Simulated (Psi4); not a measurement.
# UB3LYP/6-31G(d) (Cartesian functions) run of GeH3O (SMILES [O][GeH3])

Aim: the vertical doublet–quartet gap of GeH3O at UB3LYP/6-31G* (Cartesian functions), from 2 runs. 

The calculation is run with Psi4 1.11.

5 further runs of the same task are left out: 2 that didn't finish, 3 set aside as unsound or not needed.

## Step 1: The system as given

GeH3O has 5 atoms, charge 0, and is taken as a doublet. SMILES: `[O][GeH3]`. The shape is that of a PBE0-D4/def2-TZVP optimisation.

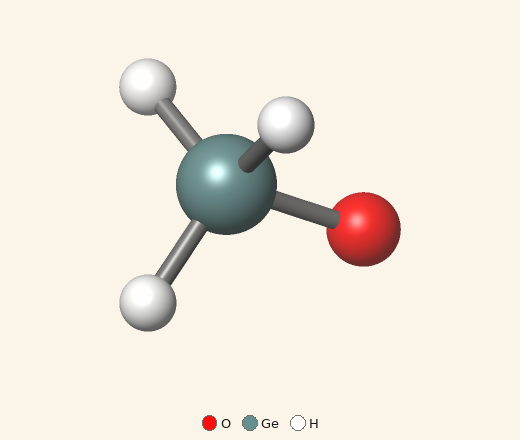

The structure, seen from a chosen angle (oxygen red, germanium teal, hydrogen white).

## Step 2: Energy and forces at UB3LYP/6-31G(d) (Cartesian functions)

Contents of geh3o.py:

```python
import psi4

psi4.set_memory('2200 MB')
psi4.set_num_threads(1)
psi4.core.set_output_file('geh3o.out', False)

geom = psi4.geometry("""
0 2
O     -1.443900     0.418600     0.777300
Ge     0.072300    -0.056300    -0.056900
H     -0.162200    -0.091200    -1.574700
H      0.548000    -1.418100     0.471500
H      1.035700     1.073400     0.341400
symmetry c1
no_reorient
no_com
""")

psi4.set_options({
    'reference': 'uks',
    'puream': False,
    'e_convergence': 1e-09,
    'd_convergence': 1e-08,
    'scf_type': 'pk',
    'dft_radial_points': 99,
    'dft_spherical_points': 590,
    'maxiter': 100,
})

E, wfn = psi4.gradient('b3lyp/6-31G*', return_wfn=True)
psi4.oeprop(wfn, 'QUADRUPOLE', 'MULLIKEN_CHARGES', 'WIBERG_LOWDIN_INDICES')
print('gradient / Eh bohr^-1')
print(E.np.round(6))
print(f'energy = {wfn.energy():.10f} Eh')
```

Started as:

```bash
$ python geh3o.py
```

geh3o.out:

```text
[...]
  Running in c1 symmetry.
[...]
  Nuclear repulsion =  113.909881399441815
[...]
  Multiplicity = 2
[...]
  Nalpha       = 22
  Nbeta        = 21
[...]
    Number of basis functions: 56
[...]
   @UKS iter   1: -2152.16940261378704   -1.98815e+00   5.19076e-02 DIIS/ADIIS
[...]
   @UKS iter  19: -2153.71050408384554   -8.86757e-11   3.19744e-09 DIIS
[...]
   @S^2 Observed:                7.535925064E-01
[...]
    Orbital Energies [Eh]
    ---------------------
    Alpha Occupied:
       1A   -398.778213     2A    -49.835485     3A    -44.360328
       4A    -44.359691     5A    -44.359464     6A    -19.197277
       7A     -6.261346     8A     -4.433405     9A     -4.431541
      10A     -4.430664    11A     -1.241207    12A     -1.236423
      13A     -1.234892    14A     -1.232977    15A     -1.232693
      16A     -0.958559    17A     -0.564143    18A     -0.416133
      19A     -0.381143    20A     -0.374383    21A     -0.345705
      22A     -0.306915
    Alpha Virtual:
      23A     -0.003412    24A      0.045984    25A      0.070463
[...]
  @UKS Final Energy: -2153.71050408384554
   => Energetics <=
    Nuclear Repulsion Energy =            113.9098813994418151
    One-Electron Energy =               -3225.5753502477591610
    Two-Electron Energy =                1029.3269304744601413
    DFT Exchange-Correlation Energy =     -71.3719657099888849
    Empirical Dispersion Energy =           0.0000000000000000
    VV10 Nonlocal Energy =                  0.0000000000000000
    Total Energy =                      -2153.7105040838455352
[...]
  -Total Gradient:
     Atom            X                  Y                   Z
    ------   -----------------  -----------------  -----------------
       1        0.005844422810    -0.002317164983    -0.003530979037
       2       -0.001213073210     0.001741268830     0.001539003601
       3       -0.000469863409     0.000012151685     0.003301346124
       4       -0.001875709777     0.002642087163    -0.000757932717
       5       -0.002283271334    -0.002078242819    -0.000552243169
[...]
 Multipole Moments:
 ------------------------------------------------------------------------------------
     Multipole            Electronic (a.u.)      Nuclear  (a.u.)        Total (a.u.)
 ------------------------------------------------------------------------------------
 L = 1.  Multiply by 2.5417464519 to convert [e a0] to [Debye]
 Dipole X            :         15.4702997          -14.7702884            0.7000113
 Dipole Y            :         -2.3093239            2.1000526           -0.2092712
 Dipole Z            :         -7.2493770            6.8706662           -0.3787107
 Magnitude           :                                                    0.8229411
 L = 2.  Multiply by 1.3450342976 to convert [e a0^2] to [Debye ang]
 Quadrupole XX       :        -84.8448063           65.1552859          -19.6895204
 Quadrupole XY       :         17.4659588          -16.4847273            0.9812315
[...]
  Mulliken Charges: (a.u.)
   Center  Symbol    Alpha    Beta     Spin     Total
       1     O     4.65872  3.68408  0.97465 -0.34280
       2    GE    15.84531 15.91458 -0.06926  0.24011
       3     H     0.49242  0.48072  0.01170  0.02686
       4     H     0.49243  0.48072  0.01170  0.02685
       5     H     0.51112  0.43991  0.07122  0.04897
   Total alpha = 22.00000, Total beta = 21.00000, Total charge = -0.00000
  Wiberg Bond Indices using Orthogonal Lowdin Orbitals:
  Total Bond Index:
[...]
```

On the terminal:

```text
gradient / Eh bohr^-1
[[ 5.844e-03 -2.317e-03 -3.531e-03]
 [-1.213e-03  1.741e-03  1.539e-03]
 [-4.700e-04  1.200e-05  3.301e-03]
 [-1.876e-03  2.642e-03 -7.580e-04]
 [-2.283e-03 -2.078e-03 -5.520e-04]]
energy = -2153.7105040838 Eh
```

It took 18 s on 1 thread of Intel Xeon 6975P-C (Granite Rapids), shared host; peak memory 0.63 GiB.

## Step 3: The quartet, same level

Contents of job.json:

```json
{
 "schema_name": "qcschema_input",
 "schema_version": 1,
 "molecule": {
  "schema_name": "qcschema_molecule",
  "schema_version": 2,
  "symbols": ["O", "Ge", "H", "H", "H"],
  "geometry": [-2.72857555, 0.79103936, 1.46888412, 0.1366272, -0.10639158, -0.10752542, -0.30651358, -0.17234302, -2.97575173, 1.03556992, -2.67982062, 0.89100587, 1.95718935, 2.02843202, 0.6451525],
  "molecular_charge": 0,
  "molecular_multiplicity": 4,
  "fix_symmetry": "c1",
  "fix_com": true,
  "fix_orientation": true
 },
 "driver": "gradient",
 "model": {
  "method": "b3lyp",
  "basis": "6-31G*"
 },
 "keywords": {
  "reference": "uks",
  "puream": false,
  "e_convergence": 1e-09,
  "d_convergence": 1e-08,
  "scf_type": "pk",
  "dft_radial_points": 99,
  "dft_spherical_points": 590,
  "maxiter": 100,
  "scf_properties": ["DIPOLE", "QUADRUPOLE", "WIBERG_LOWDIN_INDICES"]
 }
}
```

Started as:

```bash
$ psi4 --qcschema job.json -n 1 --memory 2200MB
```

stdout:

```text
[...]
  Running in c1 symmetry.
[...]
  Nuclear repulsion =  113.909881341768397
[...]
  Multiplicity = 4
[...]
  Nalpha       = 23
  Nbeta        = 20
[...]
    Number of basis functions: 56
[...]
   @UKS iter   1: -2151.79469096815910   -1.61344e+00   5.30200e-02 DIIS/ADIIS
[...]
   @UKS iter  16: -2153.48499573898152   -3.18323e-12   5.76178e-09 DIIS
[...]
   @S^2 Observed:                3.760204493E+00
[...]
    Orbital Energies [Eh]
    ---------------------
    Alpha Occupied:
       1A   -398.777992     2A    -49.836623     3A    -44.361340
       4A    -44.360695     5A    -44.360573     6A    -19.336026
       7A     -6.262891     8A     -4.434866     9A     -4.432812
      10A     -4.432605    11A     -1.247735    12A     -1.238272
      13A     -1.237399    14A     -1.234997    15A     -1.234335
      16A     -1.084739    17A     -0.600460    18A     -0.505075
      19A     -0.504872    20A     -0.466428    21A     -0.380842
      22A     -0.379549    23A     -0.082167
    Alpha Virtual:
      24A      0.030574    25A      0.051661    26A      0.053135
[...]
  @UKS Final Energy: -2153.48499573898152
   => Energetics <=
    Nuclear Repulsion Energy =            113.9098813417683971
    One-Electron Energy =               -3224.4077799839583349
    Two-Electron Energy =                1028.2945072307618375
    DFT Exchange-Correlation Energy =     -71.2816043275537226
    Empirical Dispersion Energy =           0.0000000000000000
    VV10 Nonlocal Energy =                  0.0000000000000000
    Total Energy =                      -2153.4849957389819792
[...]
 Multipole Moments:
 ------------------------------------------------------------------------------------
     Multipole            Electronic (a.u.)      Nuclear  (a.u.)        Total (a.u.)
 ------------------------------------------------------------------------------------
 L = 1.  Multiply by 2.5417464519 to convert [e a0] to [Debye]
 Dipole X            :         14.6325523          -14.7702883           -0.1377360
 Dipole Y            :         -1.9855254            2.1000527            0.1145273
 Dipole Z            :         -6.7485879            6.8706662            0.1220783
 Magnitude           :                                                    0.2167736
 L = 2.  Multiply by 1.3450342976 to convert [e a0^2] to [Debye ang]
 Quadrupole XX       :        -86.7066801           65.1552858          -21.5513943
 Quadrupole XY       :         17.0511033          -16.4847273            0.5663760
[...]
  -Total Gradient:
     Atom            X                  Y                   Z
    ------   -----------------  -----------------  -----------------
       1        0.082398800724    -0.031290078982    -0.048889708938
       2       -0.073201853419     0.032462046505     0.046451466191
       3       -0.002962008024    -0.000081059104     0.005467775527
       4       -0.004983198463     0.003696483832    -0.000360592160
       5       -0.001249382355    -0.004787206582    -0.002669638101
[...]
```

The result, in JSON:

```text
{
 "driver": "gradient",
 "model": {
  "method": "b3lyp",
  "basis": "6-31G*"
 },
 "success": true,
 "return_result": [0.08239880072371676, -0.031290078982242155, -0.04888970893780989, -0.07320185341933229, 0.03246204650544837, 0.046451466190934314, -0.0029620080242176543, -8.105910394108108e-05, 0.005467775527010527, -0.004983198462880013, 0.00369648383161629, -0.0003605921603339682, -0.0012493823552320177, -0.004787206581769218, -0.0026696381006576578],
 "properties": {
  "calcinfo_nbasis": 56,
  "calcinfo_nmo": 56,
  "calcinfo_nalpha": 23,
  "calcinfo_nbeta": 20,
  "calcinfo_natom": 5,
  "nuclear_repulsion_energy": 113.9098813417684,
  "return_energy": -2153.4849957389815,
  "return_gradient": [0.08239880072371676, -0.031290078982242155, -0.04888970893780989, -0.07320185341933229, 0.03246204650544837, 0.046451466190934314, -0.0029620080242176543, -8.105910394108108e-05, 0.005467775527010527, -0.004983198462880013, 0.00369648383161629, -0.0003605921603339682, -0.0012493823552320177, -0.004787206581769218, -0.0026696381006576578],
  "scf_one_electron_energy": -3224.4077799839583,
  "scf_two_electron_energy": 1028.2945072307618,
  "scf_xc_energy": -71.28160432755372,
  "scf_dipole_moment": [-0.13773597857609232, 0.11452732086199457, 0.12207826102501862],
  "scf_total_energy": -2153.4849957389815,
  "scf_total_gradient": [0.08239880072371676, -0.031290078982242155, -0.04888970893780989, -0.07320185341933229, 0.03246204650544837, 0.046451466190934314, -0.0029620080242176543, -8.105910394108108e-05, 0.005467775527010527, -0.004983198462880013, 0.00369648383161629, -0.0003605921603339682, -0.0012493823552320177, -0.004787206581769218, -0.0026696381006576578],
  "scf_iterations": 16
 }
}
```

Wall time 18 s (1 thread of Intel Xeon 6975P-C (Granite Rapids), shared host); peak memory 0.63 GiB.

## Step 4: Results

At UB3LYP/6-31G* (Cartesian functions):

| quantity | value |
| --- | --- |
| doublet: total energy | -2153.71050 Eh |
| doublet: dipole moment | 2.09 D |
| doublet: HOMO energy (highest over α and β) | -7.78 eV |
| doublet: LUMO energy (lowest over α and β) | -4.30 eV |
| doublet: ⟨S²⟩ | 0.754 |
| doublet: largest force on an atom | 0.371 eV/Å |
| quartet: total energy | -2153.48500 Eh |
| quartet: dipole moment | 0.55 D |
| quartet: HOMO energy (highest over α and β) | -2.24 eV |
| quartet: ⟨S²⟩ | 3.760 |
| quartet: largest force on an atom | 5.183 eV/Å |
| vertical energy of the quartet above the doublet | 6.136 eV |

**Reading.** At this shape the quartet lies 6.14 eV (592 kJ/mol) above the doublet. The largest force (doublet) is 0.37 eV/Å: the shape isn't a stationary point for this species at this level. Mulliken charges (doublet) run from -0.34 on O1 to +0.24 on Ge2; they depend strongly on the basis.
